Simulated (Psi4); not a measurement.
## CH$_{2}$ClNSi: geometry relaxation (part 1 of 4)

CH$_{2}$ClNSi, SMILES N#C[SiH2]Cl, computed with PBE/def2-SVP, RKS, dispersion D3(BJ) (Psi4 1.11).

The geometry comes from this level: PBE0-D4/def2-TZVP.

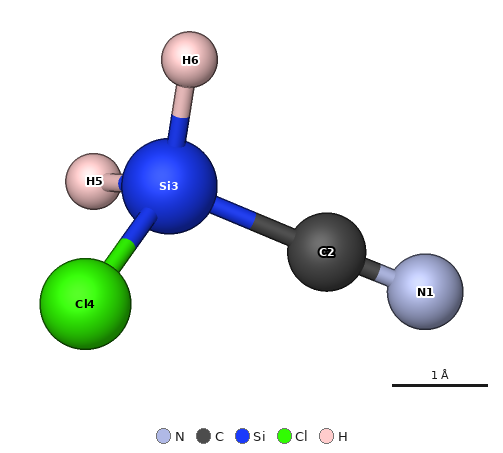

The starting structure (ball-and-stick view, seen at a tilt; atoms are numbered from 1 in the order of the input). Bond lengths as drawn: Cl–Si 2.03 Å, C–N 1.15 Å, C–Si 1.85 Å and H–Si 1.47 Å.

### The input (job.dat)
```
memory 1600 MB

molecule {
  0 1
  N      0.718400    -2.181700     0.871400
  C      0.411500    -1.147500     0.468400
  Si    -0.052400     0.521300    -0.167200
  Cl    -1.890800     0.388400    -1.028300
  H      0.951900     0.912500    -1.173900
  H     -0.096700     1.443000     0.983200
}

set {
  basis        def2-SVP
  geom_maxiter 60
}

e, wfn = optimize("pbe-d3bj", return_wfn=True)
```

Machine: 1 thread of AMD EPYC 7571, 32 GiB of memory available, shared host.

Launched with:
```bash
psi4 job.dat job.out -n 1
```

### The program's output
```
Psi4 1.11 release

gradient() will perform analytic gradient computation.

   => Loading Basis Set <=

    Name: DEF2-SVP
    Role: ORBITAL
    Keyword: BASIS

   => PBE-D3(BJ): Empirical Dispersion <=

        s6 =       1.000000
        s8 =       0.787500
        a1 =       0.428900
        a2 =       4.440700

         ---------------------------------------------------------
                                   SCF
                              RKS Reference
                        1 Threads,   1525 MiB Core
         ---------------------------------------------------------

  ==> Geometry <==

    Molecular point group: c1
    Full point group: C1

    Geometry (in Angstrom), charge = 0, multiplicity = 1:

       Center              X                  Y                   Z               Mass
    ------------   -----------------  -----------------  -----------------  -----------------
         N            1.287032767738    -2.030209033633     1.124304441235    14.003074004430
         C            0.980132767738    -0.996009033633     0.721304441235    12.000000000000
         SI           0.516232767738     0.672790966367     0.085704441235    27.976926534650
         CL          -1.322167232262     0.539890966367    -0.775395558765    34.968852682000
         H            1.520532767738     1.063990966367    -0.920995558765     1.007825032230
         H            0.471932767738     1.594490966367     1.236104441235     1.007825032230

  Running in c1 symmetry.

  Rotational constants: A =      0.38919  B =      0.08053  C =      0.06837 [cm^-1]
  Rotational constants: A =  11667.53486  B =   2414.15884  C =   2049.60985 [MHz]
  Nuclear repulsion =  175.856438503167283

  Charge       = 0
  Multiplicity = 1
  Electrons    = 46
  Nalpha       = 23
  Nbeta        = 23

  ==> Algorithm <==

  SCF Algorithm Type is DF.
  DIIS enabled.
  MOM disabled.
  Fractional occupation disabled.
  Guess Type is SAD.
  Energy threshold   = 1.00e-08
  Density threshold  = 1.00e-08
  Integral threshold = 1.00e-12

  ==> Primary Basis <==

  Basis Set: DEF2-SVP
    Blend: DEF2-SVP
    Number of shells: 34
    Number of basis functions: 74
    Number of Cartesian functions: 78
    Spherical Harmonics?: true
    Max angular momentum: 2

  ==> DFT Potential <==

   => LibXC <=

    Version 7.1.2

   => Composite Functional: PBE-D3BJ2B <=

    PBE GGA Exchange-Correlation Functional

    Deriv               =              1
    GGA                 =           TRUE
    Meta                =          FALSE

    Exchange Hybrid     =          FALSE
    MP2 Hybrid          =          FALSE

   => Exchange Functionals <=

    1.0000     XC_GGA_X_PBE

   => Correlation Functionals <=

    1.0000     XC_GGA_C_PBE

   => LibXC Density Thresholds  <==

    XC_GGA_C_PBE:  1.00E-12
    XC_GGA_X_PBE:  1.00E-15

   => Molecular Quadrature <=

    Radial Scheme          =       TREUTLER
    Pruning Scheme         =           NONE
    Nuclear Scheme         =       TREUTLER

    Blocking Scheme        =         OCTREE
    BS radius alpha        =              1
    Pruning alpha          =              1
    Radial Points          =             75
    Spherical Points       =            302
    Total Points           =         129016
    Total Blocks           =           1033
    Max Points             =            256
    Max Functions          =             73
    Weights Tolerance      =       1.00E-15

   => Loading Basis Set <=

    Name: (DEF2-SVP AUX)
    Role: JKFIT
    Keyword: DF_BASIS_SCF

  ==> Integral Setup <==

  DFHelper Memory: AOs need 0.020 GiB; user supplied 0.904 GiB.
  SCF_SUBTYPE=INCORE selected. In-core MEM_DF algorithm will be used.
  Using in-core AOs.

  ==> MemDFJK: Density-Fitted J/K Matrices <==

    J tasked:                   Yes
    K tasked:                    No
    wK tasked:                   No
    Memory [MiB]:               925
    Algorithm:                 Core
    Schwarz Cutoff:           1E-12
    Mask sparsity (%):       2.9584
    Fitting Condition:        1E-10

   => Auxiliary Basis Set <=

  Basis Set: (DEF2-SVP AUX)
    Blend: DEF2-UNIVERSAL-JKFIT
    Number of shells: 138
    Number of basis functions: 444
    Number of Cartesian functions: 532
    Spherical Harmonics?: true
    Max angular momentum: 4

  Cached 100.0% of DFT collocation blocks in 0.213 [GiB].

  Minimum eigenvalue in the overlap matrix is 3.9714215517E-03.
  Reciprocal condition number of the overlap matrix is 9.4605929459E-04.
    Using symmetric orthogonalization.

  ==> Pre-Iterations <==

  SCF Guess: Superposition of Atomic Densities via on-the-fly atomic UHF (no occupation information).

   -------------------------
    Irrep   Nso     Nmo
   -------------------------
     A         74      74
   -------------------------
    Total      74      74
   -------------------------

  ==> Iterations <==

                           Total Energy        Delta E     RMS |[F,P]|

   @DF-RKS iter SAD:  -842.64588519796393   -8.42646e+02   0.00000e+00
   @DF-RKS iter   1:  -842.85886063168164   -2.12975e-01   7.15766e-03 ADIIS/DIIS
   @DF-RKS iter   2:  -842.55951794494160    2.99343e-01   1.21069e-02 ADIIS/DIIS
   @DF-RKS iter   3:  -842.92514319460861   -3.65625e-01   6.02636e-03 ADIIS/DIIS
   @DF-RKS iter   4:  -843.02072813246298   -9.55849e-02   1.12987e-03 ADIIS/DIIS
   @DF-RKS iter   5:  -843.02409150171013   -3.36337e-03   2.80568e-04 ADIIS/DIIS
   @DF-RKS iter   6:  -843.02431517690729   -2.23675e-04   8.11116e-05 DIIS
   @DF-RKS iter   7:  -843.02433593183002   -2.07549e-05   1.91872e-05 DIIS
   @DF-RKS iter   8:  -843.02433694025422   -1.00842e-06   6.60797e-06 DIIS
   @DF-RKS iter   9:  -843.02433706748809   -1.27234e-07   1.19465e-06 DIIS
   @DF-RKS iter  10:  -843.02433707138812   -3.90003e-09   1.85925e-07 DIIS
   @DF-RKS iter  11:  -843.02433707150215   -1.14028e-10   3.13330e-08 DIIS
   @DF-RKS iter  12:  -843.02433707150442   -2.27374e-12   6.59327e-09 DIIS
  Energy and wave function converged.

  ==> Post-Iterations <==

   Electrons on quadrature grid:
      Ntotal   =   46.0000039538 ; deviation = 3.954e-06

    Orbital Energies [Eh]
    ---------------------

    Doubly Occupied:

       1A   -100.659321     2A    -65.478693     3A    -14.012283
       4A     -9.930264     5A     -9.196510     6A     -7.025066
       7A     -7.017368     8A     -7.017138     9A     -5.130075
      10A     -3.546736    11A     -3.544278    12A     -3.542147
      13A     -0.829953    14A     -0.779741    15A     -0.557259
      16A     -0.427047    17A     -0.383308    18A     -0.376869
      19A     -0.327943    20A     -0.322595    21A     -0.320344
      22A     -0.301862    23A     -0.297148

    Virtual:

      24A     -0.076195    25A     -0.055060    26A     -0.007421
      27A      0.023664    28A      0.044366    29A      0.074467
      30A      0.120569    31A      0.223028    32A      0.250754
      33A      0.261180    34A      0.344621    35A      0.351091
      36A      0.442694    37A      0.450086    38A      0.460826
      39A      0.504520    40A      0.525898    41A      0.538831
      42A      0.570647    43A      0.619039    44A      0.661110
      45A      0.674710    46A      0.690094    47A      0.717648
      48A      0.732774    49A      0.802800    50A      0.804004
      51A      0.825760    52A      0.834641    53A      0.879082
      54A      0.910555    55A      0.922823    56A      0.952874
      57A      1.131114    58A      1.261364    59A      1.364923
      60A      1.451449    61A      1.498762    62A      1.527099
      63A      1.545923    64A      1.618168    65A      1.658039
      66A      1.678015    67A      1.942099    68A      2.092681
      69A      2.165443    70A      2.173045    71A      2.558751
      72A      2.775933    73A      2.778660    74A      3.225878

    Final Occupation by Irrep:
              A
    DOCC [    23 ]
    NA   [    23 ]
    NB   [    23 ]

  @DF-RKS Final Energy:  -843.02433707150442

   => Energetics <=

    Nuclear Repulsion Energy =            175.8564385031672828
    One-Electron Energy =               -1511.9174532206504864
    Two-Electron Energy =                 554.7670822485897588
    DFT Exchange-Correlation Energy =     -61.7252749237744283
    Empirical Dispersion Energy =          -0.0051296788364651
    VV10 Nonlocal Energy =                  0.0000000000000000
    Total Energy =                       -843.0243370715044193

Computation Completed

Properties will be evaluated at   0.000000,   0.000000,   0.000000 [a0]

Properties computed using the SCF density matrix

 Multipole Moments:

 ------------------------------------------------------------------------------------
     Multipole            Electronic (a.u.)      Nuclear  (a.u.)        Total (a.u.)
 ------------------------------------------------------------------------------------

 L = 1.  Multiply by 2.5417464519 to convert [e a0] to [Debye]
 Dipole X            :         -3.0836509            3.0857476            0.0020968
 Dipole Y            :         -0.9450040            2.0185761            1.0735721
 Dipole Z            :         -1.2663327            1.0038306           -0.2625021
 Magnitude           :                                                    1.1052008

 ------------------------------------------------------------------------------------

	total time  =          9 seconds =       0.15 minutes

         ------------------------------------------------------------
                                   SCF GRAD
         ------------------------------------------------------------

  ==> Geometry <==

    Molecular point group: c1
    Full point group: C1

    Geometry (in Angstrom), charge = 0, multiplicity = 1:

       Center              X                  Y                   Z               Mass
    ------------   -----------------  -----------------  -----------------  -----------------
         N            1.287032767738    -2.030209033633     1.124304441235    14.003074004430
         C            0.980132767738    -0.996009033633     0.721304441235    12.000000000000
         SI           0.516232767738     0.672790966367     0.085704441235    27.976926534650
         CL          -1.322167232262     0.539890966367    -0.775395558765    34.968852682000
         H            1.520532767738     1.063990966367    -0.920995558765     1.007825032230
         H            0.471932767738     1.594490966367     1.236104441235     1.007825032230

  Nuclear repulsion =  175.856438503167283

  ==> Basis Set <==

  Basis Set: DEF2-SVP
    Blend: DEF2-SVP
    Number of shells: 34
    Number of basis functions: 74
    Number of Cartesian functions: 78
    Spherical Harmonics?: true
    Max angular momentum: 2

  ==> DFJKGrad: Density-Fitted SCF Gradients <==

    Gradient:                    1
    J tasked:                  Yes
    K tasked:                   No
    wK tasked:                  No
    Integrals threads:           1
    Memory [MiB]:             1144
    Schwarz Cutoff:          1E-12
    Fitting Condition:       1E-10

   => Auxiliary Basis Set <=

  Basis Set: (DEF2-SVP AUX)
    Blend: DEF2-UNIVERSAL-JKFIT
    Number of shells: 138
    Number of basis functions: 444
    Number of Cartesian functions: 532
    Spherical Harmonics?: true
    Max angular momentum: 4

   => Molecular Quadrature <=

    Radial Scheme          =       TREUTLER
    Pruning Scheme         =           NONE
    Nuclear Scheme         =       TREUTLER

    Blocking Scheme        =         OCTREE
    BS radius alpha        =              1
    Pruning alpha          =              1
    Radial Points          =             75
    Spherical Points       =            302
    Total Points           =         129016
    Total Blocks           =           1033
    Max Points             =            256
    Max Functions          =             73
    Weights Tolerance      =       1.00E-15

  -Total Gradient:
     Atom            X                  Y                   Z
    ------   -----------------  -----------------  -----------------
       1       -0.013541414007     0.046770615835    -0.018065788608
       2        0.011469475870    -0.041026336353     0.015641996944
       3       -0.004066008791     0.000376883463    -0.002036059248
       4        0.011900985317     0.000641112354     0.005623662088
       5       -0.005250372433    -0.002148044296     0.004533609460
       6       -0.000330051213    -0.004642321721    -0.005601699989

	total time  =          2 seconds =       0.03 minutes

    			-----------------------------------------

    			 OPTKING 3.0: for geometry optimizations

    			        with contributions from

    			-----------------------------------------

	                            ===> Fragment 1 <==

	 Z (Atomic Numbers)          Masses                          Geom
	       7.000000            14.003074          2.43213945 -3.83653905  2.12462748
	       6.000000            12.000000          1.85218250 -1.88218429  1.36306785
	      14.000000            27.976927          0.97553855  1.27139067  0.16195792
	      17.000000            34.968853         -2.49853396  1.02024606 -1.46528524
	       1.000000             1.007825          2.87339050  2.01065153 -1.74042937
	       1.000000             1.007825          0.89182368  3.01315124  2.33589886

	 - Coordinate -           - BOHR/RAD -       - ANG/DEG -
	 R(1,2)           =         2.176195           1.151593
	 R(2,3)           =         3.486575           1.845016
	 R(3,4)           =         3.844499           2.034421
	 R(3,5)           =         2.787010           1.474822
	 R(3,6)           =         2.786890           1.474759
	 L(1,2,3)         =         3.124327         179.010754
	 l(1,2,3)         =         3.141593         180.000000
	 B(2,3,4)         =         1.890130         108.296498
	 B(2,3,5)         =         1.879528         107.689012
	 B(2,3,6)         =         1.879808         107.705076
	 B(4,3,5)         =         1.921716         110.106228
	 B(4,3,6)         =         1.921816         110.111931
	 B(5,3,6)         =         1.968322         112.776569

	        --- Internal Coordinate Step in ANG or DEG, aJ/ANG or AJ/DEG ---
	-------------------------------------------------------------------------------
	           Coordinate      Previous         Force          Change          New
	           ----------      --------        ------          ------        ------
	               R(1,2)       1.15159        0.42800        0.02055       1.17214
	               R(2,3)       1.84502        0.05423        0.01501       1.86003
	               R(3,4)       2.03442        0.10837        0.02226       2.05668
	               R(3,5)       1.47482        0.05968        0.02088       1.49571
	               R(3,6)       1.47476        0.05986        0.02094       1.49570
	             L(1,2,3)     179.01075        0.00004        0.13143     179.14219
	             l(1,2,3)     180.00000       -0.00000       -0.00011     179.99989
	             B(2,3,4)     108.29650        0.00009        0.27811     108.57461
	             B(2,3,5)     107.68901       -0.00003       -0.12543     107.56358
	             B(2,3,6)     107.70508       -0.00003       -0.13519     107.56989
	             B(4,3,5)     110.10623        0.00004        0.21243     110.31866
	             B(4,3,6)     110.11193        0.00004        0.20635     110.31828
	             B(5,3,6)     112.77657       -0.00010       -0.42763     112.34893
	-------------------------------------------------------------------------------

	                                 ==> Convergence Check <==

	Measures of convergence in internal coordinates in au.

	Criteria marked as inactive (o), active & met (*), and active & unmet ( ).

	----------------------------------------------------------------------------------------------~
	   Step    Total Energy     Delta E     Max Force     RMS Force      Max Disp      RMS Disp   ~
	----------------------------------------------------------------------------------------------~
	  Convergence Criteria     1.00e-06 *    3.00e-04 *             o    1.20e-03 *             o~
	----------------------------------------------------------------------------------------------~
	     1    -843.02433707   -8.43e+02      5.20e-02      1.53e-02 o    4.21e-02      2.37e-02 o  ~
	----------------------------------------------------------------------------------------------

Next Geometry in Ang
	Fragment 1 (Ang)

	    N   1.2972117498  -2.0568150917   1.1358661452
	    C   0.9840795624  -1.0045315253   0.7253048644
	   Si   0.5114664706   0.6757202663   0.0825816999
	   Cl  -1.3469692359   0.5449530739  -0.7886641497
	    H   1.5343696060   1.0745379310  -0.9331705950
	    H   0.4735384536   1.6110811441   1.2491086826

    Structure for next step:
    Molecular point group: c1
    Full point group: C1

    Geometry (in Angstrom), charge = 0, multiplicity = 1:

    N            1.305953423634    -2.054742655734     1.139610594143
    C            0.992821236251    -1.002459089284     0.729049313349
    SI           0.520208144415     0.677792702243     0.086326148896
    CL          -1.338227562035     0.547025509836    -0.784919700785
    H            1.543111279808     1.076610366931    -0.929426146083
    H            0.482280127413     1.613153580092     1.252853131569

gradient() will perform analytic gradient computation.

  ==> Geometry <==

    Molecular point group: c1
    Full point group: C1

    Geometry (in Angstrom), charge = 0, multiplicity = 1:
```

The Psi4 run behind this (6 atoms in its input) took 38 s of wall time on one thread of AMD EPYC 7571. The machine was shared with other jobs.
